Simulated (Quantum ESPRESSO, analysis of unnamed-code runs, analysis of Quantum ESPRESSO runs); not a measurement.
# Substitutional Se in Si: charge-transition level against experiment (Quantum ESPRESSO), part 3 of 6

How near does this set-up come to the measured charge-transition level? Subject: substitutional Se in Si. Set-up: LDA, GBRV 1.5 LDA, 64-site cell, LDA lattice, k: the zone centre alone then 2x2x2 shifted, dielectric constants 11.7 and 11.7 (handbook). The model is a cell of 64 host atoms with 1 Si taken out and 1 Se put in. The level is the Fermi energy at which two charge states have equal formation energy, after a correction for the images of the charge. A local or semilocal functional is the cheapest first rung.

Quantum ESPRESSO 7.5; LDA, GBRV 1.5 LDA, 64-site cell, LDA lattice, k: the zone centre alone then 2x2x2 shifted, dielectric constants 11.7 and 11.7 (handbook).

So far: Set-up; Relaxation, charge +2; Single point, charge +2.

### Step 4. Relaxation, charge +1

Level of this step: Quantum ESPRESSO plane-wave DFT, LDA, GBRV 1.5 LDA potentials; relaxation of all atoms of a defect supercell (Quantum ESPRESSO).

pw.in reads:

```
&CONTROL
  calculation = 'relax'
  prefix = 'pwscf'
  outdir = './tmp'
  pseudo_dir = './pseudo'
  tprnfor = .true.
  disk_io = 'low'
  nstep = 70
  forc_conv_thr = 0.00078
  etot_conv_thr = 0.0001
/
&SYSTEM
  ibrav = 0
  nat = 64
  ntyp = 2
  ecutwfc = 45
  ecutrho = 360
  nbnd = 133
  occupations = 'smearing'
  smearing = 'fd'
  degauss = 0.00073499
  nspin = 2
  starting_magnetization(1) = 0.125
  starting_magnetization(2) = 0.0833
  tot_magnetization = 1
  tot_charge = 1
  nosym = .true.
/
&ELECTRONS
  conv_thr = 6d-08
  electron_maxstep = 100
  mixing_beta = 0.3
/
&IONS
  ion_dynamics = 'bfgs'
/
ATOMIC_SPECIES
Si    28.0850 si_lda_v1.uspp.F.UPF
Se    78.9710 se_lda_v1.uspp.F.UPF
CELL_PARAMETERS angstrom
  10.8007798933    0.0000000000    0.0000000000
   0.0000000000   10.8007798933    0.0000000000
   0.0000000000    0.0000000000   10.8007798933
ATOMIC_POSITIONS crystal
Si     0.0008740902   -0.0009184074    0.2544522881
Si     0.0007416787    0.2462126396    0.0025565972
[... 1 atom line left out ...]
Si     0.2458489003    0.2479554050    0.2501355661
[... 2 atom lines left out ...]
Si     0.3766890529    0.1292777687    0.1244725808
Se     0.3790552548    0.3730259012    0.3760431767
[... 5 atom lines left out ...]
Si     0.1277974778    0.3726415331    0.6278358644
Si     0.3789469917    0.1272913188    0.6257755578
[... 5 atom lines left out ...]
Si     0.1240563790    0.6224707597    0.3787607045
[... 5 atom lines left out ...]
Si     0.2501128756    0.5046075442    0.5004337863
[... 9 atom lines left out ...]
Si     0.6205787010    0.1257591770    0.3738571348
Si     0.6270911784    0.3735513742    0.1288676649
[... 3 atom lines left out ...]
Si     0.4959395976    0.2496156802    0.4978100671
[... 6 atom lines left out ...]
Si     0.5007538841    0.4991528898    0.2455117444
[... 3 atom lines left out ...]
Si     0.6261336646    0.6246000788    0.3705295142
[... 10 atom lines left out ...]
Si     0.8740815071    0.8712351479    0.8724676819
K_POINTS gamma
```

Command:

```console
$ OMP_NUM_THREADS=1 mpirun -n 4 pw.x -in pw.in > pw.out
```

Output:

```text
[banner, memory and clock lines left out]
          URL

     gamma-point specific algorithms are used

     bravais-lattice index     =            0
     lattice parameter (alat)  =      20.4105  a.u.
     unit-cell volume          =    8502.7997 (a.u.)^3
     number of atoms/cell      =           64
     number of atomic types    =            2
     number of electrons       =       257.00 (up: 129.00, down: 128.00)
     number of Kohn-Sham states=          133
     kinetic-energy cutoff     =      45.0000  Ry
     charge density cutoff     =     360.0000  Ry
     scf convergence threshold =      6.0E-08
     mixing beta               =       0.3000
     number of iterations used =            8  plain     mixing
     energy convergence thresh.=      1.0E-04
     force convergence thresh. =      7.8E-04
     Exchange-correlation= SLA  PZ   NOGX NOGC
                           (   1   1   0   0   0   0   0)
     nstep                     =           70

     celldm(1)=  20.410516  celldm(2)=   0.000000  celldm(3)=   0.000000
     celldm(4)=   0.000000  celldm(5)=   0.000000  celldm(6)=   0.000000

     crystal axes: (cart. coord. in units of alat)
               a(1) = (   1.000000   0.000000   0.000000 )
               a(2) = (   0.000000   1.000000   0.000000 )
               a(3) = (   0.000000   0.000000   1.000000 )

     reciprocal axes: (cart. coord. in units 2 pi/alat)
               b(1) = (  1.000000  0.000000  0.000000 )
               b(2) = (  0.000000  1.000000  0.000000 )
               b(3) = (  0.000000  0.000000  1.000000 )

     PseudoPot. # 1 for Si read from file:
     si_lda_v1.uspp.F.UPF
     Pseudo is Ultrasoft + core correction, Zval =  4.0
     Generated by new atomic code, or converted to UPF format
     Using radial grid of  899 points,  6 beta functions with:
                l(1) =   0
                l(2) =   0
                l(3) =   1
                l(4) =   1
                l(5) =   2
                l(6) =   2
     Q(r) pseudized with  8 coefficients,  rinner =    0.900   0.900   0.900
                                                       0.900   0.900

     PseudoPot. # 2 for Se read from file:
     se_lda_v1.uspp.F.UPF
     Pseudo is Ultrasoft + core correction, Zval =  6.0
     Generated by new atomic code, or converted to UPF format
     Using radial grid of  877 points,  6 beta functions with:
                l(1) =   0
                l(2) =   0
                l(3) =   1
                l(4) =   1
                l(5) =   2
                l(6) =   2
     Q(r) pseudized with  8 coefficients,  rinner =    1.300   1.300   1.300
                                                       1.300   1.300

     atomic species   valence    mass     pseudopotential
     Si                4.00    28.08500     Si( 1.00)
     Se                6.00    78.97100     Se( 1.00)

     Starting magnetic structure
     atomic species   magnetization
     Si              0.125
     Se              0.083

     No symmetry found

   Cartesian axes

     site n.     atom                  positions (alat units)
         1        Si     tau(   1) = (   0.0008741  -0.0009184   0.2544523  )
         2        Si     tau(   2) = (   0.0007417   0.2462126   0.0025566  )
         3        Si     tau(   3) = (   0.2534326   0.0024931  -0.0018525  )
         4        Si     tau(   4) = (   0.2458489   0.2479554   0.2501356  )
         5        Si     tau(   5) = (   0.1209336   0.1246173   0.3728209  )
         6        Si     tau(   6) = (   0.1214895   0.3723908   0.1234837  )
         7        Si     tau(   7) = (   0.3766891   0.1292778   0.1244726  )
         8        Se     tau(   8) = (   0.3790553   0.3730259   0.3760432  )
         9        Si     tau(   9) = (   0.0035630   0.0003708   0.7470678  )
        10        Si     tau(  10) = (  -0.0040544   0.2479866   0.5009686  )
        11        Si     tau(  11) = (   0.2455201  -0.0009282   0.4992935  )
        12        Si     tau(  12) = (   0.2536721   0.2514574   0.7524128  )
        13        Si     tau(  13) = (   0.1220586   0.1244169   0.8785269  )
        14        Si     tau(  14) = (   0.1277975   0.3726415   0.6278359  )
        15        Si     tau(  15) = (   0.3789470   0.1272913   0.6257756  )
        16        Si     tau(  16) = (   0.3744100   0.3777403   0.8786842  )
        17        Si     tau(  17) = (   0.0036920   0.5026950   0.2507324  )
[...]
57        Si     tau(  57) = (   0.5035199   0.5019604   0.7522798  )
        58        Si     tau(  58) = (   0.5002229   0.7542863   0.5017345  )
        59        Si     tau(  59) = (   0.7517702   0.4995606   0.4957451  )
        60        Si     tau(  60) = (   0.7521604   0.7459369   0.7494962  )
        61        Si     tau(  61) = (   0.6242283   0.6210651   0.8773134  )
        62        Si     tau(  62) = (   0.6236901   0.8721434   0.6283992  )
        63        Si     tau(  63) = (   0.8735389   0.6292585   0.6260775  )
        64        Si     tau(  64) = (   0.8740815   0.8712351   0.8724677  )

     number of k points=     1  Fermi-Dirac smearing, width (Ry)=  0.0007
                       cart. coord. in units 2pi/alat
        k(    1) = (   0.0000000   0.0000000   0.0000000), wk =   1.0000000

     Dense  grid:   490422 G-vectors     FFT dimensions: ( 125, 125, 125)

     Smooth grid:   173486 G-vectors     FFT dimensions: (  90,  90,  90)

     Generating pointlists ...
     new r_m :   0.0861 (alat units)  1.7576 (a.u.) for type    1
     new r_m :   0.0863 (alat units)  1.7604 (a.u.) for type    2

     Initial potential from superposition of free atoms

     starting charge     257.9619, renormalised to     257.0000
     Starting wfcs are  256 randomized atomic wfcs

     Self-consistent Calculation

     iteration #  1     ecut=    45.00 Ry     beta= 0.30
     Davidson diagonalization with overlap
     ethr =  1.00E-02,  avg # of iterations =  2.0

     Threshold (ethr) on eigenvalues was too large:
     Diagonalizing with lowered threshold

     Davidson diagonalization with overlap
     ethr =  9.01E-04,  avg # of iterations =  3.5

     total energy              =    -649.68787156 Ry
     estimated scf accuracy    <       2.52977740 Ry

     total magnetization       =     1.00 Bohr mag/cell
     absolute magnetization    =     1.29 Bohr mag/cell

     iteration #  2     ecut=    45.00 Ry     beta= 0.30
     Davidson diagonalization with overlap
     ethr =  9.84E-04,  avg # of iterations =  2.5

     total energy              =    -649.66038479 Ry
     estimated scf accuracy    <       0.93942758 Ry

[...]
Si               0.2386204308        0.2389663171        0.2409735183
Si               0.1233017709        0.1237340483        0.3797159744
Si               0.1227458357        0.3751170061        0.1244608314
Si               0.3749248859        0.1232765537        0.1245490775
Se               0.3761307932        0.3767468858        0.3735881215
Si               0.0007021648        0.0010744338        0.7495870481
Si              -0.0026889783        0.2493963801        0.5011797034
Si               0.2488997261       -0.0022314647        0.5012869782
Si               0.2487749790        0.2493600871        0.7525209490
Si               0.1238615479        0.1244166590        0.8778824203
Si               0.1231034259        0.3710996379        0.6268501989
Si               0.3705773300        0.1237147713        0.6268378426
Si               0.3750194763        0.3756971440        0.8748361208
[...]
NEW-OLD atomic charge density approx. for the potential
     Generating pointlists ...

     Self-consistent Calculation

     iteration #  1     ecut=    45.00 Ry     beta= 0.30
     Davidson diagonalization with overlap
     ethr =  1.00E-06,  avg # of iterations =  2.0

     Threshold (ethr) on eigenvalues was too large:
     Diagonalizing with lowered threshold

     Davidson diagonalization with overlap
     ethr =  2.21E-09,  avg # of iterations =  8.0

     total energy              =    -649.81330889 Ry
     estimated scf accuracy    <       0.00001030 Ry

     total magnetization       =     1.00 Bohr mag/cell
     absolute magnetization    =     1.05 Bohr mag/cell

     iteration #  2     ecut=    45.00 Ry     beta= 0.30
     Davidson diagonalization with overlap
     ethr =  4.01E-09,  avg # of iterations =  2.0

     total energy              =    -649.81330901 Ry
     estimated scf accuracy    <       0.00000393 Ry

     total magnetization       =     1.00 Bohr mag/cell
     absolute magnetization    =     1.05 Bohr mag/cell

     iteration #  3     ecut=    45.00 Ry     beta= 0.30
     Davidson diagonalization with overlap
     ethr =  1.53E-09,  avg # of iterations =  2.0

     total energy              =    -649.81330918 Ry
     estimated scf accuracy    <       0.00000228 Ry

     total magnetization       =     1.00 Bohr mag/cell
     absolute magnetization    =     1.05 Bohr mag/cell

     iteration #  4     ecut=    45.00 Ry     beta= 0.30
     Davidson diagonalization with overlap
     ethr =  8.87E-10,  avg # of iterations =  2.0

     total energy              =    -649.81330936 Ry
     estimated scf accuracy    <       0.00000031 Ry

     total magnetization       =     1.00 Bohr mag/cell
     absolute magnetization    =     1.05 Bohr mag/cell

     iteration #  5     ecut=    45.00 Ry     beta= 0.30
     Davidson diagonalization with overlap
     ethr =  1.22E-10,  avg # of iterations =  4.5

     total energy              =    -649.81330938 Ry
     estimated scf accuracy    <       0.00000006 Ry

     total magnetization       =     1.00 Bohr mag/cell
     absolute magnetization    =     1.05 Bohr mag/cell

     iteration #  6     ecut=    45.00 Ry     beta= 0.30
     Davidson diagonalization with overlap
     ethr =  2.48E-11,  avg # of iterations =  4.5

     total energy              =    -649.81330939 Ry
     estimated scf accuracy    <          6.6E-09 Ry

     total magnetization       =     1.00 Bohr mag/cell
     absolute magnetization    =     1.05 Bohr mag/cell

     iteration #  7     ecut=    45.00 Ry     beta= 0.30
     Davidson diagonalization with overlap
     ethr =  2.55E-12,  avg # of iterations =  6.0

     total energy              =    -649.81330939 Ry
     estimated scf accuracy    <          3.2E-09 Ry

     total magnetization       =     1.00 Bohr mag/cell
     absolute magnetization    =     1.05 Bohr mag/cell

     iteration #  8     ecut=    45.00 Ry     beta= 0.30
     Davidson diagonalization with overlap
     ethr =  1.23E-12,  avg # of iterations =  2.5

     Magnetic moment per site  (integrated on atomic sphere of radius R)
[...]
atom  57 (R=0.086)  charge=  1.6437  magn=  0.0024
     atom  58 (R=0.086)  charge=  1.6434  magn=  0.0057
     atom  59 (R=0.086)  charge=  1.6435  magn=  0.0056
     atom  60 (R=0.086)  charge=  1.6398  magn=  0.0039
     atom  61 (R=0.086)  charge=  1.6427  magn=  0.0044
     atom  62 (R=0.086)  charge=  1.6426  magn=  0.0042
     atom  63 (R=0.086)  charge=  1.6426  magn=  0.0042
     atom  64 (R=0.086)  charge=  1.6395  magn=  0.0039

     End of self-consistent calculation

 ------ SPIN UP ------------

          k = 0.0000 0.0000 0.0000 ( 21694 PWs)   bands (ev):

[...]
6.2249   6.7823   6.7942   6.7957   6.8780

 ------ SPIN DOWN ----------

          k = 0.0000 0.0000 0.0000 ( 21694 PWs)   bands (ev):

[...]
2.2946   2.3007   2.3013   2.3035   2.3078   2.3081   2.3812   2.3814
     2.3887   2.3891   2.3901   2.4166   2.4176   2.4203   2.4278   2.4282
     2.4292   2.5366   2.6777   2.6886   2.6889   2.7330   2.7332   3.2596
     3.2608   3.2682   3.3481   3.3583   3.3585   4.0822   4.0861   4.0878
     4.2766   4.2771   4.2826   4.2864   4.2900   4.2907   4.3608   4.3731
     4.3743   4.7056   4.7060   4.7249   4.8316   4.8421   4.8429   4.9063
     4.9071   4.9140   4.9484   4.9645   4.9659   4.9942   4.9948   5.0445
     5.0603   5.0609   5.0691   5.0701   5.0940   6.1754   6.1762   6.1883
     6.2724   6.7918   6.8072   6.8087   6.8885

     the spin up/dw Fermi energies are     6.5085    6.2327 ev

!    total energy              =    -649.81330939 Ry
     estimated scf accuracy    <          5.9E-10 Ry
     smearing contrib. (-TS)   =      -0.00014746 Ry
     internal energy E=F+TS    =    -649.81316193 Ry

     The total energy is F=E-TS. E is the sum of the following terms:
     one-electron contribution =     164.35376963 Ry
     hartree contribution      =      37.33419123 Ry
     xc contribution           =    -301.11963711 Ry
     ewald contribution        =    -550.38148568 Ry

     total magnetization       =     1.00 Bohr mag/cell
     absolute magnetization    =     1.05 Bohr mag/cell

     convergence has been achieved in   8 iterations

     Forces acting on atoms (cartesian axes, Ry/au):

[...]
atom   57 type  1   force =    -0.00035229   -0.00032825   -0.00061067
     atom   58 type  1   force =    -0.00031410   -0.00046245   -0.00032973
     atom   59 type  1   force =    -0.00050550   -0.00033662    0.00010996
     atom   60 type  1   force =    -0.00011912    0.00000398    0.00009719
     atom   61 type  1   force =    -0.00007447    0.00031461    0.00009208
     atom   62 type  1   force =     0.00004506    0.00005685   -0.00029304
     atom   63 type  1   force =     0.00004896   -0.00035956   -0.00009499
     atom   64 type  1   force =     0.00009633    0.00012606    0.00020452

     Total force =     0.003021     Total SCF correction =     0.000031
     Energy error            =      2.2E-05 Ry
     Gradient error          =      7.2E-04 Ry/Bohr

     bfgs converged in  26 scf cycles and  25 bfgs steps
     (criteria: energy <  1.0E-04 Ry, force <  7.8E-04 Ry/Bohr)

     End of BFGS Geometry Optimization

     Final energy             =    -649.8133093949 Ry

     File ./tmp/pwscf.bfgs deleted, as requested
Begin final coordinates

ATOMIC_POSITIONS (crystal)
[...]
Si               0.5010940714        0.5015872024        0.7503122163
Si               0.4989431157        0.7503535138        0.5007345604
Si               0.7499808634        0.4993882473        0.5007500437
Si               0.7492471804        0.7497881568        0.7510834703
Si               0.6244805726        0.6251144532        0.8773310961
Si               0.6245222803        0.8740943144        0.6253250488
Si               0.8735808836        0.6252739760        0.6252030648
Si               0.8750431871        0.8754907206        0.8748268187
End final coordinates
```

The steps of the relaxation (22 of 26):

```
step  energy less that of the first step (eV)
   0                                   0.0000
   1                                  -0.9157
   2                                  -1.4060
   4                                  -1.5737
   5                                  -1.6112
   6                                  -1.6269
   7                                  -1.6320
   8                                  -1.6367
  10                                  -1.6400
  11                                  -1.6414
  12                                  -1.6428
  13                                  -1.6439
  14                                  -1.6447
  15                                  -1.6454
  17                                  -1.6471
  18                                  -1.6480
  19                                  -1.6487
  20                                  -1.6492
  21                                  -1.6498
  23                                  -1.6511
  24                                  -1.6516
  25                                  -1.6519
```

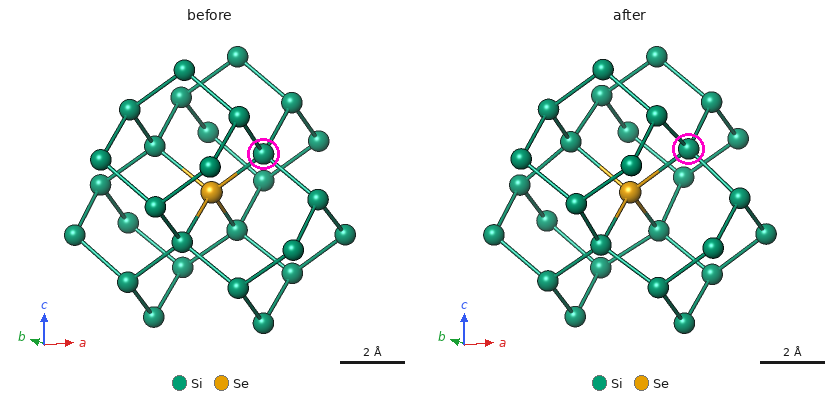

Before and after: the atoms that start within 5 Å of the centre. Si42, which moves most, is ringed if it is among them.

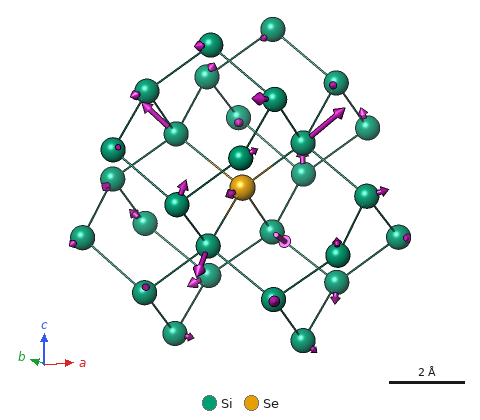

Displacements in the relaxation near the centre, exaggerated; the longest in the cell stands for 0.22 Å.

The atoms that moved most (Å):

```
atom      dx      dy      dz  length
Si42   0.135  -0.105   0.143   0.223
Si49   0.108   0.131  -0.066   0.182
Si27  -0.118   0.048   0.117   0.173
 Si4  -0.078  -0.097  -0.099   0.159
Si15  -0.090  -0.039   0.011   0.099
Si53   0.003   0.023   0.084   0.088
 Si1   0.015   0.041  -0.070   0.082
 Si5   0.026  -0.010   0.074   0.079
```

Neighbours of Se8 at the end:

```
atom  distance (Å)
Si49         2.515
Si42         2.536
Si27         2.538
 Si4         2.544
Si38         3.819
Si23         3.819
Si53         3.821
 Si7         3.838
 Si6         3.838
Si21         3.839
Si37         3.839
Si31         3.843
Si46         3.843
 Si5         3.864
Si15         3.867
Si14         3.867
```

Read from the output:

- total moment: 1.0000 μB
- integral of the absolute spin density: 1.055 μB

From the first step to the last the energy fell by 1.652 eV, and the largest move was 0.22 Å (Si42). Judged within 0.08 Å, the space group went from P1 to R3m.

(Part 3 of 6 ends here.)

[Logs are printed without paths, hosts, clocks, repeated set-up lines and the standing remarks that a program may print on its own settings, such as how far it seeks lower states.]

[Hosts, paths, dates, database ids (printed as entryN), source tags and the programs' standing remarks are cut or masked in the printed files.]

[For some hosts the program warned that the k-mesh of the response run may be too coarse for force constants and the static dielectric constant; such warnings are not shown here.]
